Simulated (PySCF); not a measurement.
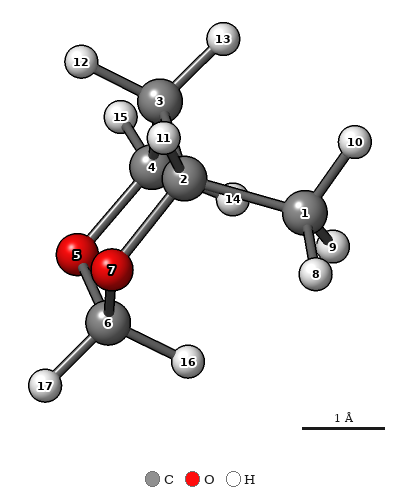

The input geometry (ball-and-stick view, seen at a tilt; atoms are numbered from 1 in the order of the input). Bond lengths as drawn: C–C 1.53 to 1.54 Å, C–H 1.09 to 1.11 Å and C–O 1.39 to 1.43 Å.

# Single-point calculation of C$_{5}$H$_{10}$O$_{2}$ (charge +1)

- system: C$_{5}$H$_{10}$O$_{2}$ (4-methyl-1,3-dioxane), charge +1, multiplicity 2
- method: PBE/6-31G*, UKS (PySCF 2.14.0)

The geometry is that of the parent species in another charge or spin state. The geometry comes from this level: GFN2-xTB.

## What the program printed
```
WARN: HOMO -0.323796636054288 >= LUMO -0.323796636054288

SCF not converged.
SCF energy = -346.216729951162 after 50 cycles  <S^2> = 0.75151481  2S+1 = 2.0015142
converged SCF energy = -346.216729968702  <S^2> = 0.7515148  2S+1 = 2.0015142
total energy: -346.21672997 hartree
```

This output came from the following input.

## Input file (run.py)
```python
from pyscf import gto, dft

system = gto.M(
    atom='input.xyz',
    charge=1,
    spin=1,
    basis='6-31g*',
    max_memory=1860,
    verbose=3,
)

mf = dft.UKS(system, xc='pbe')
mf.grids.level = 5
mf.conv_tol = 1e-10
mf.kernel()
if not mf.converged:
    mf = mf.newton().run(mf.mo_coeff, mf.mo_occ)

energy = mf.e_tot
print(f'total energy: {energy:.8f} hartree')
```

## File input.xyz
```
17
C5H10O2
C      0.198750    -1.633290    -0.740370
C      0.893670    -0.297520    -0.461010
C      0.070040     0.908910    -0.939630
C     -1.052180     1.195600     0.059000
O     -0.530920     1.315580     1.368710
C      0.154970     0.158470     1.738270
O      1.239410    -0.136880     0.912740
H      0.767890    -2.439240    -0.283690
H     -0.813180    -1.655470    -0.344850
H      0.153660    -1.798450    -1.813400
H      1.865220    -0.302570    -0.969190
H      0.722350     1.782530    -0.983860
H     -0.340390     0.718930    -1.930580
H     -1.806890     0.394050     0.034430
H     -1.541100     2.146660    -0.158670
H     -0.550030    -0.697060     1.779040
H      0.568710     0.339730     2.733080
```

Launch command:
```bash
OMP_NUM_THREADS=1 python run.py
```

## Key numbers

- outcome: converged
- total energy: −346.216730 hartree
- basis functions: 118
- ⟨S²⟩: 0.752
- hardware: 1 thread of Arm Neoverse V2, 24 GiB of memory available, shared host
- wall time: 3.3 min
- peak memory: 1.2 GiB

## Remarks

Further notes kept with the run: dipole of an ion depends on the origin.
